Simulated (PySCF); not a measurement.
# C5H8AlN: what the fields show

```json
{"atom": "Al", "x (Å)": "0.0492", "y (Å)": "-0.0285", "z (Å)": "-2.5571"}
{"atom": "N", "x (Å)": "-0.0686", "y (Å)": "0.0799", "z (Å)": "-0.5688"}
{"atom": "C", "x (Å)": "0.7945", "y (Å)": "0.8267", "z (Å)": "0.1017"}
{"atom": "C", "x (Å)": "0.8676", "y (Å)": "0.8082", "z (Å)": "1.4828"}
{"atom": "C", "x (Å)": "0.0052", "y (Å)": "-0.0268", "z (Å)": "2.1791"}
{"atom": "C", "x (Å)": "-0.8891", "y (Å)": "-0.8136", "z (Å)": "1.4671"}
{"atom": "C", "x (Å)": "-0.8883", "y (Å)": "-0.7268", "z (Å)": "0.0866"}
{"atom": "H", "x (Å)": "1.4286", "y (Å)": "1.4505", "z (Å)": "-0.5144"}
{"atom": "H", "x (Å)": "1.5794", "y (Å)": "1.4307", "z (Å)": "2.0014"}
{"atom": "H", "x (Å)": "0.0309", "y (Å)": "-0.0651", "z (Å)": "3.2578"}
{"atom": "H", "x (Å)": "-1.5713", "y (Å)": "-1.4779", "z (Å)": "1.9731"}
{"atom": "H", "x (Å)": "-1.5547", "y (Å)": "-1.3036", "z (Å)": "-0.5411"}
{"atom": "H", "x (Å)": "1.1182", "y (Å)": "-1.1861", "z (Å)": "-2.6163"}
{"atom": "H", "x (Å)": "0.5440", "y (Å)": "1.4344", "z (Å)": "-2.8670"}
{"atom": "H", "x (Å)": "-1.4455", "y (Å)": "-0.4019", "z (Å)": "-2.8848"}
```

Geometry: GFN2-xTB.

The calculation used PySCF, PBE0/pcSseg-1, SCF density, gas phase, non-relativistic.

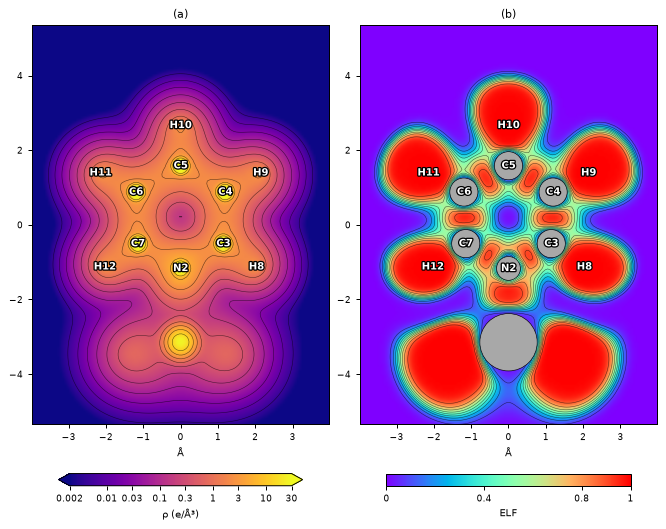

Figure 1. (a) total electron density; (b) ELF on the plane of atoms N2, C3 and H8. Grey discs cover the atomic cores in the ELF map.

Q: Read the bonding off the picture.

A: The section cuts through N, C and H sites.
C–N (1.32 Å): the density is about 2.5 e/Å³ at the midpoint; the ELF peaks at about 0.90 between the atoms (a covalent bond).
C–C (1.38 Å): ρ at the midpoint is about 2.1 e/Å³; the ELF peaks at about 0.95 between the atoms: a covalent bond.
C–H (1.08 Å): ρ is about 2.1 e/Å³ halfway; the ELF climbs to about 1 towards the hydrogen, as it does in any bond to H; an ordinary covalent bond to hydrogen.

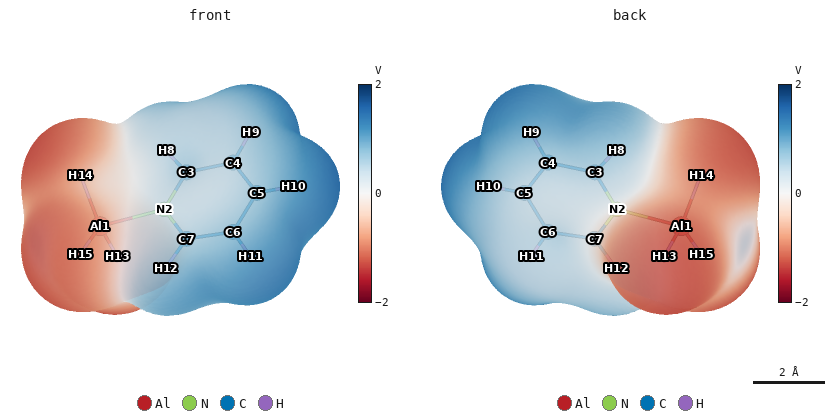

Figure 2. The electrostatic potential painted on the density surface at 0.001 e/bohr³, seen from the front and from behind; red is negative and blue positive.

Q: Where is the surface potential most negative and most positive?

A: The most negative region (about −1.3 V, or −30 kcal/mol for a unit charge) lies over H13, H14 and H15, the most positive (about +1.5 V, or +35 kcal/mol for a unit charge) over H10.

Timing: the PBE0/pcSseg-1 NMR shielding run behind this (15 atoms in its input) took 30 s of wall time on one thread of Intel Xeon Platinum 8375C, with a peak memory of 0.77 GiB. The host was shared with other jobs, which can slow a run.
